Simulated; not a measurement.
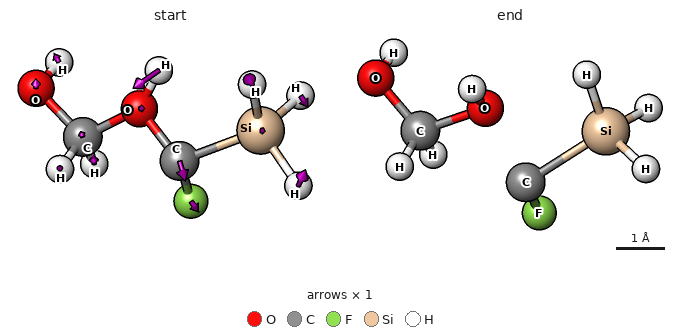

The structure of C$_{2}$H$_{7}$FO$_{2}$Si before (left) and after (right) a relaxation, at one scale. The purple arrows give the displacements, at their true length.

The picture is a ball-and-stick view, seen from a free direction.

The run was meant to prepare an end point of a later path (hydrogen shift) calculation, from a guessed geometry; whether the relaxed structure still is that end point isn't judged here.

All numbers below come from RKS PBE/STO-3G. Set-up: no spin polarisation; force threshold 0.02 eV/Å; at most 50 steps.

What changed between the two?

The energy falls by 2.921 eV in 14 geometry steps. Largest force component: 4.5 eV/Å at the start, 0.01 eV/Å at the end. The largest move after the best rigid fit is that of an H atom, 0.81 Å. Largest moves by element: H 0.81 Å, C 0.47 Å, F 0.30 Å, O 0.23 Å, Si 0.12 Å. Near-neighbour distances that change, for instance: C–O 1.492 → 1.906 Å, C–Si 1.906 → 2.036 Å, C–O 1.426 → 1.534 Å, H–Si 1.542 → 1.465 Å. Among the angles between lasting bonds that change: C–O–H 146.4° → 101.1°, O–C–H 110.4° → 103.0°, C–Si–H 114.4° → 120.5°. Among other motions, groups turn about C–O by about 45°, C–Si by about 30°. Cost: 83 s on 1 thread of Arm Neoverse N1 (shared host), peak memory 0.16 GiB.

Limits of the set-up: STO-3G is a minimal basis, so the numbers are rough.
